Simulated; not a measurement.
# Electroresistance of NbB2/AlN/Mg, part 6 of 7

Both polarities of the barrier in NbB2/AlN/Mg, relaxed and compared. The lower electrode is NbB2 AlB2(0001), the upper one Mg hcp(0001); the barrier is AlN zinc blende(111) (whole bilayers). In the first transport cell, after relaxation, the nearest pair of electrode and barrier is B–N at 1.58 Å, along the normal, at the lower face and Mg–Al at 3.15 Å, at a slant, at the upper one. All share a net of side 3.11 Å, which strains the lower electrode by +0.0 %, the upper one by -2.5 % and the barrier by +0.0 %, against typed lattice constants near PBE's. The first steps treat the bulk electrodes alone.

PBE DFT, plane waves, PAW files (the session's first sound run).

So far. Step 6 (Conductance on a fine mesh, polarity N face on the …): G = 1.2e12 S/m² (1/G = 0.854 Ω µm²). The largest error estimate is 81 %, from the leads' potential steps. In the worse lead the potential repeats within 32 meV, which the program flags as too much for a lead, so G carries that doubt. By hand, Landauer's formula with T at one energy: G = (e²/h) ΣT / A = 3.874e-5 S × 0.00184 / 8.376 Å² = 8.5e11 S/m², with T summed over both spins.

**8. Transmission over a wide range of energy, polarity Al face on the lower electrode, gap between the electrodes 12.45 Å**

This step: PBE DFT, plane waves, PAW files; ballistic transmission by layer matching between semi-infinite leads.

System of this step: NbB2/AlN/Mg. The cell holds 42 atoms: 16 B, 7 Nb, 4 Al, 4 N and 11 Mg. Cell: a = 3.110 Å, b = 3.110 Å, c = 75.753 Å, α = 90.0°, β = 90.0°, γ = 120.0°. Regions: left electrode, 23 atoms (16 B and 7 Nb); barrier, 8 atoms (4 Al and 4 N); right electrode, 11 atoms (11 Mg). Vacuum lies along c.

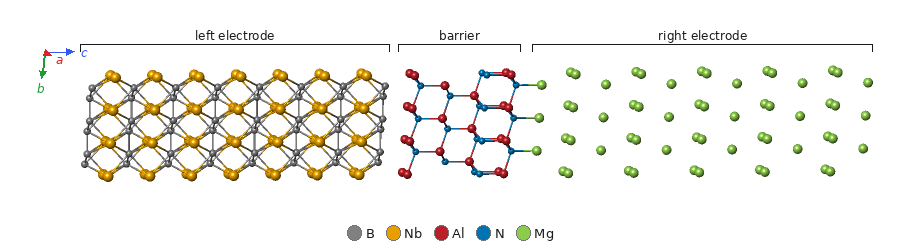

The cell of this step (boron grey, niobium orange, aluminium red, nitrogen blue, magnesium green). Bonds to atoms that aren't drawn are left out. 1×3×1 cells are drawn. Some periodic images of atoms are drawn too.

A wide window again for the changed junction, to set beside the first polarity.

input.yaml

```yaml
crystal:
  lattice:
    - [3.11, 0.0, 0.0]
    - [-1.555, 2.6933390058, 0.0]
    - [0.0, 0.0, 75.7530041103]
  atoms:
    - { symbol: B, position: [0.33333333, 0.66666667, 0.0924055763] }
    - { symbol: B, position: [0.66666667, 0.33333333, 0.0924055763] }
    - { symbol: Nb, position: [0.0, 0.0, 0.1143836735] }
    - { symbol: B, position: [0.33333333, 0.66666667, 0.1363617706] }
    - { symbol: B, position: [0.66666667, 0.33333333, 0.1363617706] }
    - { symbol: Nb, position: [0.0, 0.0, 0.1583398678] }
    - { symbol: B, position: [0.33333333, 0.66666667, 0.180317965] }
    - { symbol: B, position: [0.66666667, 0.33333333, 0.180317965] }
    - { symbol: Nb, position: [0.0, 0.0, 0.2022960622] }
    - { symbol: B, position: [0.33333333, 0.66666667, 0.2242741594] }
    - { symbol: B, position: [0.66666667, 0.33333333, 0.2242741594] }
    - { symbol: Nb, position: [0.0, 0.0, 0.2462522565] }
    - { symbol: B, position: [0.33333333, 0.66666667, 0.2682303537] }
    - { symbol: B, position: [0.66666667, 0.33333333, 0.2682303537] }
    - { symbol: Nb, position: [0.0, 0.0, 0.2902084509] }
    - { symbol: B, position: [0.33333333, 0.66666667, 0.3121865481] }
    - { symbol: B, position: [0.66666667, 0.33333333, 0.3121865481] }
    - { symbol: Nb, position: [0.0, 0.0, 0.3341646452] }
    - { symbol: B, position: [0.33333333, 0.66666667, 0.3561427424] }
    - { symbol: B, position: [0.66666667, 0.33333333, 0.3561427424] }
    - { symbol: Nb, position: [0.0, 0.0, 0.3781208396] }
    - { symbol: B, position: [0.33333333, 0.66666667, 0.4006612511] }
    - { symbol: B, position: [0.66666667, 0.33333333, 0.4001819992] }
    - { symbol: Al, position: [0.0, 0.0, 0.4287209737] }
    - { symbol: "N", position: [0.66666667, 0.33333333, 0.4375360567] }
    - { symbol: Al, position: [0.66666667, 0.33333333, 0.463017795] }
    - { symbol: "N", position: [0.33333333, 0.66666667, 0.4710599118] }
    - { symbol: Al, position: [0.33333333, 0.66666667, 0.4965185606] }
    - { symbol: "N", position: [0.0, 0.0, 0.5045533563] }
    - { symbol: Al, position: [0.0, 0.0, 0.5300497498] }
    - { symbol: "N", position: [0.66666667, 0.33333333, 0.5378575684] }
    - { symbol: Mg, position: [0.66666667, 0.33333333, 0.5647797311] }
    - { symbol: Mg, position: [0.0, 0.0, 0.5978253985] }
    - { symbol: Mg, position: [0.66666667, 0.33333333, 0.6322441791] }
    - { symbol: Mg, position: [0.0, 0.0, 0.6666629597] }
    - { symbol: Mg, position: [0.66666667, 0.33333333, 0.7010817403] }
    - { symbol: Mg, position: [0.0, 0.0, 0.7355005208] }
    - { symbol: Mg, position: [0.66666667, 0.33333333, 0.7699193014] }
    - { symbol: Mg, position: [0.0, 0.0, 0.804338082] }
    - { symbol: Mg, position: [0.66666667, 0.33333333, 0.8387568626] }
    - { symbol: Mg, position: [0.0, 0.0, 0.8731756431] }
    - { symbol: Mg, position: [0.66666667, 0.33333333, 0.9075944237] }
kpoints:
  mp_grid: { grid: [12, 12, 1] }
scf:
  occupations: { method: fermi_dirac, width: 0.1 }
  max_iter: 150
hamiltonian:
  xc: pbe
output:
  transmission:
    kmesh: [12, 12]
    e_range: [-2.5, 2.5]
    de: 0.1
    leads: [[9, 12], [36, 38]]
  dos: { projected: true, e_range: [-6, 5], de: 0.05 }
  write_potential: true
  write_density: true
  volumetric_format: npy
```

On the command line:

```
$ dft run input.yaml --threads 4 --pin off --max-ram 12288MiB --backend cpu --events-out ev --progress --plain --runs-dir out
```

Numbers of over 12 decimals in the logs are rounded to 6 here.

Log:

```text
[...]
Crystal: 42 atoms, lattice volume = 634.529 Å³
Basis set: ecut = 420 eV, 12325 PW (Γ)
Bands: 183, of which v1, the nominal top of the filled ones, is band 141 counted from 1 (140 counted from 0)
Symmetry: 6 space group operations
[...]
k-points: 19 of 144 (time reversal used)
[...]
SCF iter   1: F=—  HF=-59232.903650 eV  |F-HF|=—  |Δ(HF+E_count)|=         —  Δρ=9.42e-3  dr2=1.74e2  ethr=1.77e-3  ⟨swp⟩=15.2  Hψ=24469  notcnv=0  defer=100
[...]
SCF iter  10: F=-59232.067891 eV  HF=-59232.067891 eV  |F-HF|=6.20e-9  |Δ(HF+E_count)|=   2.41e-8  Δρ=1.10e-6  dr2=1.73e-8  ethr=3.56e-11  ⟨swp⟩=20.4  Hψ=15738  notcnv=0
SCF 1 converged in 10 iterations: F = -59232.067891 eV  dr2 = 1.73e-8
[...]
transmission: 122 of 1216 steps passed
transmission: 244 of 1216 steps passed
[...]
transmission: 1216 of 1216 steps passed
[...]
SCF converged after 10 iterations
Free energy (F): -59232.067891 eV
[...]
Internal energy: -59231.669284 eV  (E = F + TS)
E sigma→0 (E₀):  -59231.868588 eV
Entropy (-TS):   -0.398607 eV (-9.491 meV/atom)
Fermi energy:    8.476852 eV
[...]
--- Band table (eV; the first three rows and the last of 19) ---
  k-point 0: bands = [... 137 lower, 7.2229, 7.4582, 7.4582, 7.5071, 7.6033, 7.9703, 7.9703, 8.0048, ... 38 higher]
  k-point 1: bands = [... 137 lower, 7.4227, 7.4423, 7.7270, 7.7835, 7.8983, 8.1116, 8.1274, 8.3900, ... 38 higher]
  k-point 2: bands = [... 137 lower, 7.7408, 7.8571, 7.8868, 8.0204, 8.0932, 8.2393, 8.4557, 8.5304, ... 38 higher]
  k-point 18: bands = [... 137 lower, 8.5159, 8.5211, 8.6012, 8.6937, 8.7469, 8.7631, 8.8730, 8.9735, ... 38 higher]
--- Transmission ---
  basis      : 73 plane waves across, 64 finite elements along
  points     : 19, standing for a mesh of 12 x 12
[...]
channels       : 1.326389e0 a spin
[...]
slowest decay  : 0.0214 /Å at (0.2500, 0.0000)
[...]
channels       : 8.402778e-1 a spin
[...]
slowest decay  : 0.0204 /Å at (0.1667, 0.1667)
  junction   : crystal 0 to crystal 1, 18.91 to 52.50 Å
    transmission   : 2.920449e-4 a spin
[...]
```

Elapsed: 2.3 min, on 4 threads of Intel Xeon Platinum 8223CL at 3.00GHz (Skylake/Cascade Lake), shared host; peak memory 4 GiB; 8.4 min of CPU time.

Numbers from this step:

```
free energy                                         : -59232.0679 eV
Fermi energy                                        : 8.477 eV
transmission at the Fermi level (a spin, zone mean) : 2.92e-4
channels of the lower lead                          : 1.326
channels of the upper lead                          : 0.8403
potential step in the lower lead                    : 32.3 meV
potential step in the upper lead                    : 12.9 meV
```

One spin. The transmission, zone mean by energy, zero at the Fermi level:

```
energy (eV)  transmission, zone mean
    -2.5000                    0.189
    -2.3000                    0.106
    -2.0000                   0.0735
    -1.8000                   0.0395
    -1.5000                  0.00107
    -1.3000                   9.1e-4
    -1.0000                  0.00114
    -0.8000                   8.7e-4
    -0.5000                   4.4e-4
    -0.3000                   3.9e-4
     0.0000                   2.9e-4
     0.2000                   2.9e-4
     0.5000                  0.00121
     0.7000                   5.7e-4
     1.0000                   4.2e-4
     1.2000                   4.7e-4
     1.5000                   5.6e-4
     1.7000                   7.9e-4
     2.0000                  0.00334
     2.2000                  0.00167
     2.5000                   0.0789
```

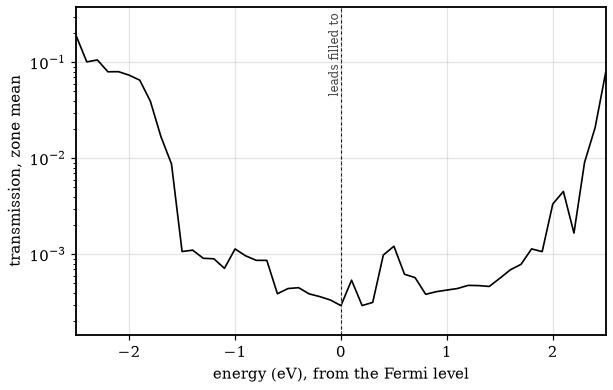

Transmission, zone mean, plotted against energy.

One spin. The open channels, zone mean by energy, zero at the Fermi level:

```
energy (eV)  lower lead  upper lead
    -2.5000       0.646       0.840
    -2.3000       0.354       0.840
    -2.0000       0.229       0.882
    -1.8000       0.257       0.958
    -1.5000       0.312       0.965
    -1.3000       0.521       0.965
    -1.0000       0.785        1.05
    -0.8000       0.743       0.840
    -0.5000        1.08       0.812
    -0.3000        1.20       0.882
     0.0000        1.33       0.840
     0.2000        1.40       0.882
     0.5000        1.92       0.938
     0.7000        1.91        1.19
     1.0000        1.95        1.35
     1.2000        2.05        1.23
     1.5000        1.95        1.23
     1.7000        1.62        1.27
     2.0000        1.68        1.30
     2.2000        1.90        1.30
     2.5000        1.98        1.47
```

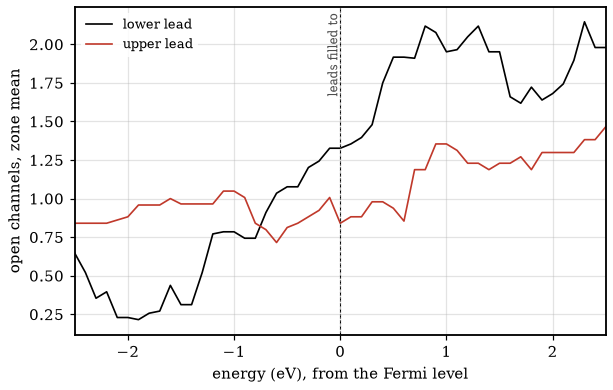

Open channels, zone mean, plotted against energy.

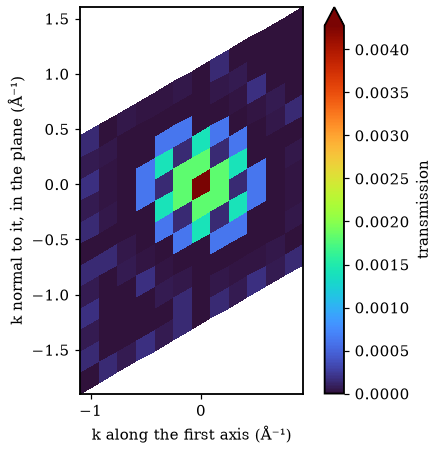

Transmission over k1 and k2. At 0.0000 eV from the Fermi level.

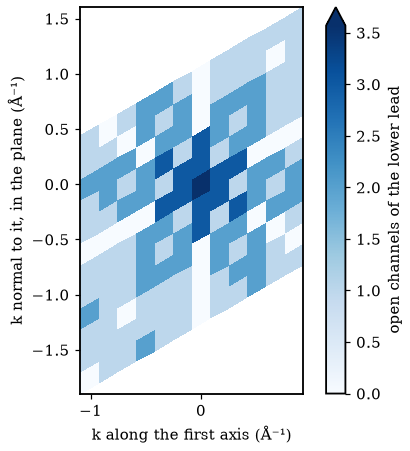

Open channels of the lower lead over k1 and k2. At 0.0000 eV from the Fermi level.

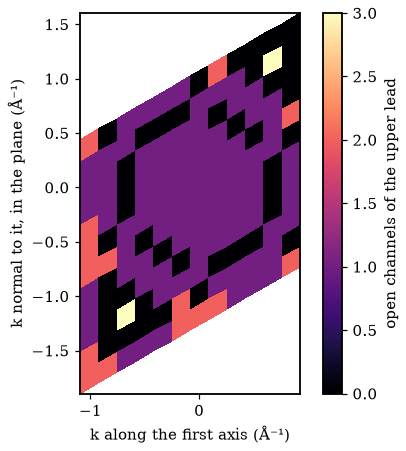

Open channels of the upper lead over k1 and k2. At 0.0000 eV from the Fermi level.

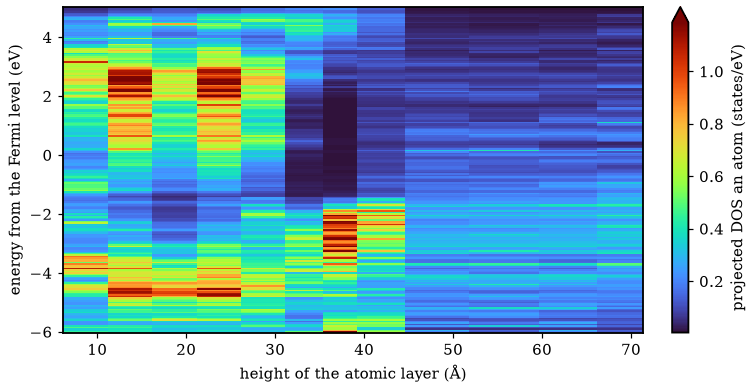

Projected DOS an atom over height of the atomic layer and energy from the Fermi level. Layers: B2 Nb B2 Nb B2 Nb B2 Nb B2 Nb B2 Nb B2 Nb B2 Al N Al N Al N Al N Mg Mg Mg Mg Mg Mg Mg Mg Mg Mg Mg; projections on atoms miss part of the total, and the computed bands can run out at the top of the range; a column is the mean of 3 neighbouring layers, the last of those left over.

At the Fermi level the transmission is 2.9e-4, as a zone mean for one spin on this coarse mesh. At the Fermi level the layers of this cell's barrier hold from 0.0019 to 0.078 states an eV and atom. In the worse lead the potential repeats within 32 meV, which the program flags as too much for a lead, so G carries that doubt.

**9. Conductance on a fine mesh, polarity Al face on the lower electrode, gap between the electrodes 12.45 Å**

The conductance of the changed junction, on the mesh and energies of the first conductance run.

input.yaml, as its differences from that of step 8:

```diff
@@ -57,9 +57,5 @@
   transmission:
-    kmesh: [12, 12]
-    e_range: [-2.5, 2.5]
-    de: 0.1
+    kmesh: [30, 30]
+    e_range: [-0.26, 0.27]
+    de: 0.0375
     leads: [[9, 12], [36, 38]]
-  dos: { projected: true, e_range: [-6, 5], de: 0.05 }
-  write_potential: true
-  write_density: true
-  volumetric_format: npy
```

Log:

```text
[...]
Crystal: 42 atoms, lattice volume = 634.529 Å³
Basis set: ecut = 420 eV, 12325 PW (Γ)
Bands: 183, of which v1, the nominal top of the filled ones, is band 141 counted from 1 (140 counted from 0)
Symmetry: 6 space group operations
[...]
k-points: 19 of 144 (time reversal used)
[...]
SCF iter   1: F=—  HF=-59232.903650 eV  |F-HF|=—  |Δ(HF+E_count)|=         —  Δρ=9.42e-3  dr2=1.74e2  ethr=1.77e-3  ⟨swp⟩=15.2  Hψ=24469  notcnv=0  defer=100
[...]
SCF iter  10: F=-59232.067891 eV  HF=-59232.067891 eV  |F-HF|=6.20e-9  |Δ(HF+E_count)|=   2.41e-8  Δρ=1.10e-6  dr2=1.73e-8  ethr=3.56e-11  ⟨swp⟩=20.4  Hψ=15738  notcnv=0
SCF 1 converged in 10 iterations: F = -59232.067891 eV  dr2 = 1.73e-8
[...]
transmission: 543 of 5369 steps passed
transmission: 1074 of 5369 steps passed
[...]
transmission: 5369 of 5369 steps passed
SCF converged after 10 iterations
Free energy (F): -59232.067891 eV
[...]
Internal energy: -59231.669284 eV  (E = F + TS)
E sigma→0 (E₀):  -59231.868588 eV
Entropy (-TS):   -0.398607 eV (-9.491 meV/atom)
Fermi energy:    8.476852 eV
[...]
--- Band table (eV; the first three rows and the last of 19) ---
  k-point 0: bands = [... 137 lower, 7.2229, 7.4582, 7.4582, 7.5071, 7.6033, 7.9703, 7.9703, 8.0048, ... 38 higher]
  k-point 1: bands = [... 137 lower, 7.4227, 7.4423, 7.7270, 7.7835, 7.8983, 8.1116, 8.1274, 8.3900, ... 38 higher]
  k-point 2: bands = [... 137 lower, 7.7408, 7.8571, 7.8868, 8.0204, 8.0932, 8.2393, 8.4557, 8.5304, ... 38 higher]
  k-point 18: bands = [... 137 lower, 8.5159, 8.5211, 8.6012, 8.6937, 8.7469, 8.7631, 8.8730, 8.9735, ... 38 higher]
--- Transmission ---
  basis      : 73 plane waves across, 59 finite elements along
  points     : 91, standing for a mesh of 30 x 30
[...]
filled         : 18.2 meV under the level at which it is neutral
    channels       : 1.345556e0 a spin
[...]
slowest decay  : 0.0465 /Å at (0.3333, 0.3333)
[...]
filled         : 26.3 meV under the level at which it is neutral
    channels       : 8.944444e-1 a spin
[...]
slowest decay  : 0.0141 /Å at (0.2667, 0.0333)
  junction   : crystal 0 to crystal 1, 18.91 to 52.50 Å
    transmission   : 1.554498e-3 a spin
[...]
resistance     : 2.0061e0 Ω µm² beyond half of each lead's own
```

Elapsed: 3.5 min, on 4 threads; peak memory 3.4 GiB.

This step gave:

| Property | Result |
| --- | --- |
| transmission at the Fermi level (a spin, zone mean) | 0.001554 |
| channels of the lower lead | 1.346 |
| channels of the upper lead | 0.8944 |
| junction conductance | 4.98e11 S/m² |
| error estimates by source, in the log's order | 0.1, 3.6, 91.3, 37.1, 0.9 % |
| resistance-area product beyond the leads | 2.006 Ω um² |

One spin. Table of transmission, zone mean by energy, zero at the Fermi level:

```
energy (eV)  transmission, zone mean
     -0.260                   3.8e-4
     -0.223                   3.7e-4
     -0.185                   3.7e-4
     -0.147                   3.7e-4
     -0.110                   3.8e-4
     -0.072                   3.6e-4
     -0.035                  0.00489
      0.003                  0.00155
      0.040                   2.6e-4
      0.077                   4.9e-4
      0.115                   4.9e-4
      0.152                  0.00134
      0.190                   5.7e-4
      0.228                   4.4e-4
      0.265                   4.6e-4
```

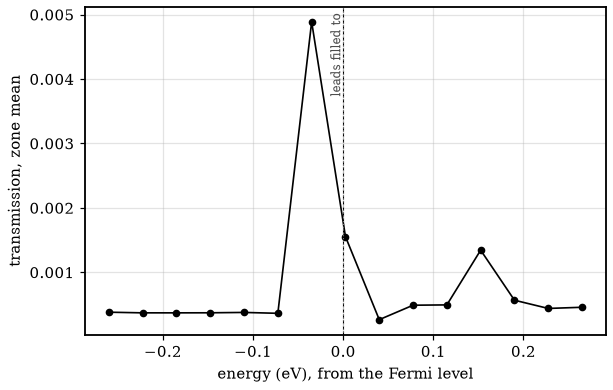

Transmission, zone mean, plotted against energy.

One spin. Table of open channels, zone mean by energy, zero at the Fermi level:

```
energy (eV)  lower lead  upper lead
     -0.260        1.15       0.808
     -0.223        1.15       0.794
     -0.185        1.19       0.828
     -0.147        1.25       0.881
     -0.110        1.31       0.894
     -0.072        1.33       0.861
     -0.035        1.29       0.854
      0.003        1.35       0.894
      0.040        1.35       0.841
      0.077        1.38       0.868
      0.115        1.42       0.901
      0.152        1.46       0.901
      0.190        1.44       0.908
      0.228        1.46       0.908
      0.265        1.56       0.968
```

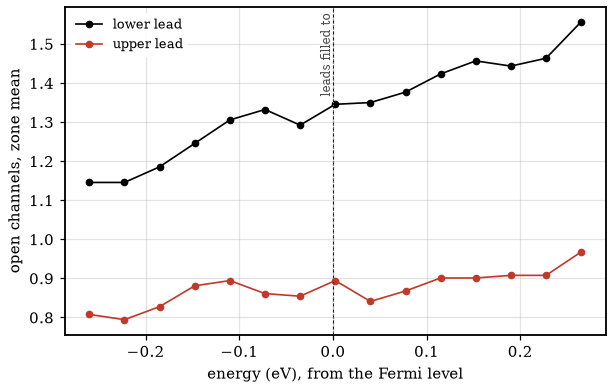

Open channels, zone mean against energy.

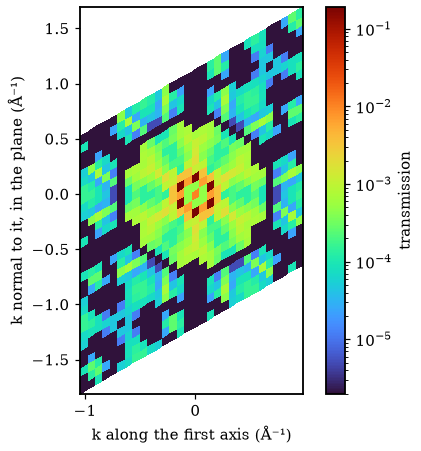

Transmission over k1 and k2. At 0.0025 eV from the Fermi level; zeros and values more than six decades under the largest are shown at that floor.

G = 5.0e11 S/m² (1/G = 2.01 Ω µm²), 0.43 times the step before of this kind. The largest error estimate is 91 %, from the mesh across the current. In the worse lead the potential repeats within 32 meV, which the program flags as too much for a lead, so G carries that doubt.

**10. Electroresistance**

This step: Tunnel electroresistance (G_up - G_down) / G_down from the conductances of both polarities, PBE DFT, plane waves, PAW files.

No new run: the two polarities are divided.

This step gave:

```
conductance, first polarity (S/m²)  : 1.17e12
conductance, second polarity (S/m²) : 4.98e11
electroresistance                   : 140 %
```

The two conductances carry error estimates of up to 81 % and 91 %, which the ratio inherits.

(Continued in part 7 of 7.)

[Logs are printed without paths, hosts, clocks, repeated set-up lines and the standing remarks that a program may print on its own settings, such as how far it seeks lower states.]

[Hosts, paths, dates, database ids (printed as entryN), source tags and the programs' standing remarks are cut or masked in the printed files.]
